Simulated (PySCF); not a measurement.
## Run report: CH8Ge2S2, spin–spin coupling calculation

System: CH8Ge2S2, SMILES C[S][GeH2][S][GeH3].
Method: mPW1PW91/pcSseg-0 indirect spin-spin coupling, non-relativistic, gas phase (PySCF 2.14.0).

The geometry comes from this level: GFN2-xTB. Figures and captions count atoms from 1; the log counts them from 0 in places.

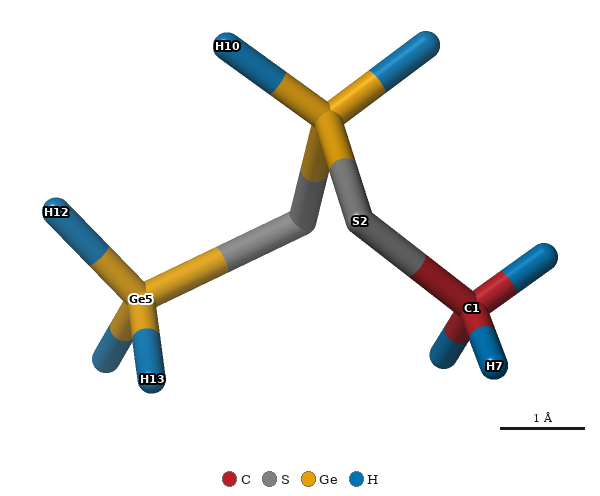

**Figure 1.** The structure (stick view, seen at a tilt; atoms are numbered from 1 in the order of the input). Sticks mark near contacts. Bond lengths as drawn: C–H 1.08 to 1.09 Å, C–S 1.83 Å, Ge–H 1.50 to 1.52 Å and Ge–S 2.20 to 2.23 Å.

**Input**
```
{"job": {"kind": "j", "xc": "mPW1PW91", "basis": "pcSseg-0"}, "charge": 0, "multiplicity": 1}
C     -2.253166    -0.696225    -0.828147
S     -1.519720     0.937618    -1.192301
Ge    -0.256884     1.170152     0.607723
S      1.053596    -0.595973     0.990880
Ge     2.434976    -0.398629    -0.715840
H     -1.467400    -1.439725    -0.717444
H     -2.880993    -0.942705    -1.677348
H     -2.853860    -0.638723     0.075160
H     -1.086563     1.279159     1.876441
H      0.550451     2.440900     0.429763
H      3.491534    -1.431138    -0.482570
H      3.042890     0.974707    -0.754937
H      1.740749    -0.658932    -2.022066
```

The first line tells a small driver script what to run in PySCF; the rest is the geometry in Å.

Run as:
```bash
OMP_NUM_THREADS=1 python <driver script> task.json out
```

**The program's output**
```
coarse grid: 52424 points
cycle   1  E = -4987.8718029390  dE = -1.914e+00  |g| = 3.849e-01  |ddm| = 3.634e+00
cycle   2  E = -4987.8638290704  dE =  7.974e-03  |g| = 4.092e-01  |ddm| = 1.470e+00
cycle   3  E = -4987.9179804606  dE = -5.415e-02  |g| = 4.603e-02  |ddm| = 8.182e-01
cycle   4  E = -4987.9185598689  dE = -5.794e-04  |g| = 1.932e-02  |ddm| = 1.216e-01
cycle   5  E = -4987.9186858231  dE = -1.260e-04  |g| = 4.120e-03  |ddm| = 4.345e-02
cycle   6  E = -4987.9186911327  dE = -5.310e-06  |g| = 5.716e-04  |ddm| = 8.305e-03
final grid: 103752 points
cycle   7  E = -4987.9186721182  dE = -3.886e-08  |g| = 6.240e-04  |ddm| = 2.331e-03
cycle   8  E = -4987.9186720736  dE =  4.466e-08  |g| = 7.513e-04  |ddm| = 1.853e-03
cycle   9  E = -4987.9186722286  dE = -1.550e-07  |g| = 5.572e-05  |ddm| = 9.629e-04
cycle  10  E = -4987.9186722295  dE = -9.322e-10  |g| = 9.894e-06  |ddm| = 1.099e-04
```

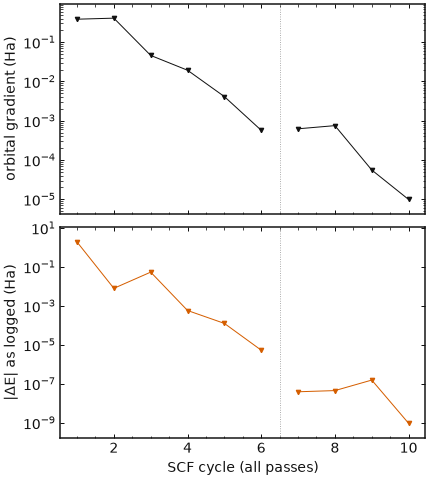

**Figure 2.** Convergence of the self-consistent field: orbital gradient and size of the energy change against the SCF cycle. The dotted line marks the change from a coarse to the final integration grid. The first 6 cycles use a coarse grid, the final grid takes over at cycle 7, and the field converges after 10 cycles in all.

```
converged SCF energy = -4987.9186722295

Indirect spin-spin couplings (Hz)
  i      j    bonds     total        FC       PSO       DSO        SD
  0 C    1 S    1    -24.910   -27.098     2.135     0.053         -
  0 C    3 S    3      0.591     0.643    -0.062     0.011         -
  0 C    5 H    1    153.582   151.598     1.011     0.974         -
  0 C    6 H    1    154.933   153.041     1.028     0.864         -
  0 C    7 H    1    150.582   148.564     1.089     0.930         -
  0 C    8 H    3      1.428     1.423     0.022    -0.017         -
  0 C    9 H    3      5.249     5.858     0.105    -0.713         -
  0 C   10 H    5     -0.170     0.066     0.040    -0.276         -
  0 C   11 H    5     -0.226     0.011     0.052    -0.288         -
  0 C   12 H    5      0.225     0.034    -0.031     0.222         -
  1 S    5 H    2      0.725     0.419     0.282     0.024         -
  1 S    6 H    2      8.214     7.621     0.581     0.011         -
  1 S    7 H    2      0.668     0.469     0.188     0.011         -
  1 S    8 H    2      0.472     0.674    -0.056    -0.146         -
  1 S    9 H    2     11.808    12.023    -0.112    -0.103         -
  3 S    6 H    4      0.166     0.230    -0.019    -0.046         -
  3 S    7 H    4      0.197     0.136     0.044     0.017         -
  3 S    8 H    2     14.679    14.806    -0.073    -0.055         -
  3 S    9 H    2     -1.487    -1.291    -0.078    -0.118         -
  3 S   10 H    2     12.586    12.553     0.116    -0.084         -
  3 S   11 H    2      0.087     0.094     0.116    -0.124         -
  3 S   12 H    2      0.897     0.861     0.161    -0.126         -
  5 H    6 H    2    -13.701   -12.881     1.088    -1.907         -
  5 H    7 H    2    -11.764   -11.141     1.079    -1.702         -
  5 H    8 H    4     -0.525    -0.035     0.094    -0.583         -
  5 H    9 H    4     -2.378    -0.105     0.365    -2.638         -
  5 H   10 H    6     -0.636    -0.011     0.021    -0.645         -
  5 H   11 H    6     -1.107    -0.010     0.138    -1.235         -
  5 H   12 H    6      1.516     0.006    -0.403     1.913         -
  6 H    7 H    2    -13.591   -12.650     1.119    -2.060         -
  6 H    8 H    4     -1.147    -0.298     0.346    -1.196         -
  6 H    9 H    4      1.088     2.839     0.417    -2.168         -
  6 H   10 H    6     -0.859    -0.015     0.199    -1.043         -
  6 H   11 H    6     -0.883     0.002     0.218    -1.103         -
  6 H   12 H    6      0.462    -0.007    -0.026     0.495         -
  7 H    8 H    4      1.545     0.352    -0.341     1.535         -
  7 H    9 H    4     -2.725    -0.418     0.385    -2.692         -
  7 H   10 H    6     -0.986    -0.015     0.216    -1.187         -
  7 H   11 H    6     -1.052     0.007     0.245    -1.304         -
  7 H   12 H    6     -0.156    -0.001     0.163    -0.318         -
  8 H    9 H    2      4.545     7.903     0.477    -3.834         -
  8 H   10 H    4      2.106     4.032     0.316    -2.242         -
  8 H   11 H    4     -1.770    -0.048     0.277    -1.999         -
  8 H   12 H    4     -2.502    -0.457     0.335    -2.381         -
  9 H   10 H    4     -1.938    -0.092     0.295    -2.141         -
  9 H   11 H    4      2.004    -0.243    -0.407     2.654         -
  9 H   12 H    4     -0.492    -0.026     0.060    -0.526         -
 10 H   11 H    2     -2.033     1.947     0.567    -4.547         -
 10 H   12 H    2     -1.043     2.860     0.556    -4.458         -
 11 H   12 H    2      3.246     6.797     0.495    -4.047         -
```

**Key numbers**

- outcome: converged
- total energy: −4987.918672 hartree
- HOMO: −7.26 eV
- LUMO: −0.64 eV
- dipole moment: 0.45 D
- hardware: 1 CPU thread, shared host
- wall time: 29 s
- peak memory: 0.78 GiB

**Notes**

Settings noted for this run: mPW1PW91/pcSseg-0. Spin–orbit coupling is left out, which matters for the heavy atoms.

Hardware used: one thread of Arm Neoverse N1. The machine was shared with other jobs.
